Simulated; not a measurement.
```xyz
7

C     0.9096    0.5809    2.1750
Al   -0.1628   -0.9777    2.7111
Cl   -2.2195   -0.9427    3.1061
Cl   -0.0625    2.1108    2.0781
F     0.6313   -2.4212    2.8562
H     1.3681    0.4238    1.1938
H     1.7257    0.7578    2.8823
```

Geometry: B3LYP/6-31G*.

Computed with an electronic-structure code, isolated molecule in a Gaussian basis; Kohn-Sham density functional theory, functional PBE0.

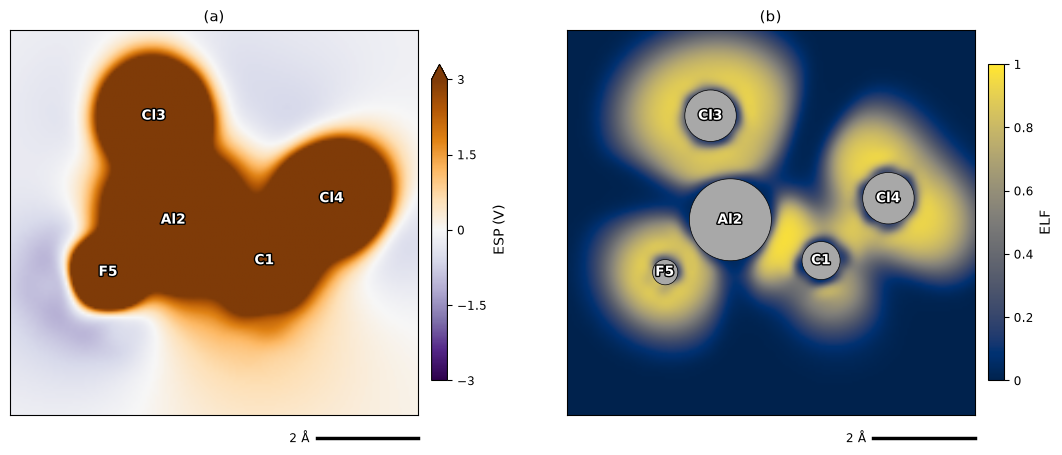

CH2AlCl2F (SMILES [F][Al]([Cl])[CH2]Cl). (a) molecular electrostatic potential; (b) electron localisation function on the plane of atoms Cl3, Al2 and F5. Grey discs cover the atomic cores in the ELF map.

Read the bonding off the picture.

- Atoms in the plane: C, Al, Cl and F.
- Al–F (1.65 Å): the ELF peaks at about 0.85 in the valence shell of F, 0.6 Å from its nucleus, and is about 0.35 at the midpoint.
- C–Cl (1.82 Å): the ELF peaks at about 0.85 between the atoms (a covalent bond).
- C–Al (1.97 Å): the ELF peaks at about 0.95 between the atoms: a shared but strongly polarised pair.
- Al–Cl (2.09 Å): the ELF peaks at about 0.85 in the valence shell of Cl, 0.8 Å from its nucleus, and is about 0.80 at the midpoint.
- The ELF also peaks beside F5, Cl4 and Cl3, away from the bonds: lone-pair regions.
- Outside the dense part of the molecule the potential is most negative (−1.1 V) near F5.

Time and hardware: the run behind this (7 atoms in its input) took 23 s on one thread of AMD EPYC (Zen 3). Launch command: `dft run input.yaml --threads 1 --pin off --max-ram 2610MiB --events-out events.jsonl --progress --plain --runs-dir runs`. The host was shared, so the time is rough. The program was a development build.
